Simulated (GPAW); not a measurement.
# 1T-NbSTe monolayer: dipole along the normal against field, fitted and tested on a withheld row

System: 1T-NbSTe monolayer, 1 Te, 1 Nb and 1 S in the cell. Cell as run: a = 3.523, b = 3.523, c = 17.365 Å, angles 90.0, 90.0, 120.0°, 3 atoms. From the study “1T-NbSTe monolayer in an electric field”.

Method: GPAW, PAW setups; layer in a repeated cell with vacuum, relaxation of atoms and in-plane cell; induced dipole against applied field (GPAW 26.7.0). Settings shared by all rows: cutoff 400 eV. The relaxation of atoms and cell ran in a fully periodic cell without the dipole layer, so the atoms of this polar layer felt a small spurious field. The cell holds an odd number of electrons, so without spin polarisation it must come out metallic and without a moment, whatever its true state. The layer's cell and atoms come from the relaxation; spin-orbit coupling and temperature are left out.

Computed values, one withheld:

| field (V/Å) | dipole along the normal (e·Å) |
| --- | --- |
| -0.2 | -0.1194 |
| -0.1 | ? |
| -0.05 | -0.0693 |
| 0 | -0.0528 |
| 0.05 | -0.0358 |
| 0.1 | -0.0190 |
| 0.2 | 0.0145 |
| 0.3 | 0.0481 |

**Question.** Fit the rows given and predict the dipole along the normal at field = -0.1 V/Å.

**Law.** In a weak field the induced dipole is proportional to the field, so the points should lie on a straight line whose intercept is the permanent dipole. In symbols, p = c0 + c1 F, with dipole along the normal in e·Å.

**Fit.** Least squares on 7 rows: the means are 0.0571429 for F and -0.0333857 for the value; the sums about the means are Sxx = 0.162143 and Sxy = 0.0543393. So c1 = Sxy/Sxx = 0.335132 and c0 = -0.0333857 − c1 × 0.0571429 = -0.052536.

| field (V/Å) | computed | fit | computed − fit |
| --- | --- | --- | --- |
| -0.2 | -0.1194 | -0.11956 | 0.00016 |
| -0.05 | -0.0693 | -0.06929 | -0.00001 |
| 0 | -0.0528 | -0.05254 | -0.00026 |
| 0.05 | -0.0358 | -0.03578 | -0.00002 |
| 0.1 | -0.0190 | -0.01902 | 0.00002 |
| 0.2 | 0.0145 | 0.01449 | 0.00001 |
| 0.3 | 0.0481 | 0.04800 | 0.00010 |

The slope, 0.335 e Å²/V, is the response of the cell; times 14.40 eV Å it is a polarisability volume α of 4.83 Å³. Over the cell's area of 10.75 Å², 4πα/A = 5.64 Å, which in a slab model is d (1 − 1/ε).

**Prediction.** At field = -0.1 V/Å the law predicts -0.08605 e·Å. The computed value is -0.0860 e·Å, within one unit of its last digit of the prediction. The row lies between fitted rows, so this is an interpolation. The miss is of the size of the rounding of the printed values.

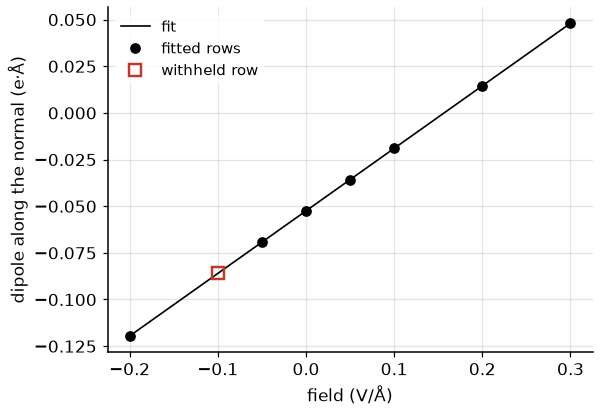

The rows, the fitted law and the withheld row.

Measured cost of this study's runs, whether or not they are used above (GPAW, whole script, PBE, NbTeS, 3 atoms, k-mesh 9×9, cutoff 400 eV): 8 runs, 21 to 66 s each, on 1 thread of Arm Neoverse V1, shared host.

[Hosts, paths, dates, database ids (printed as entryN), source tags and the programs' standing remarks are cut or masked in the printed files.]
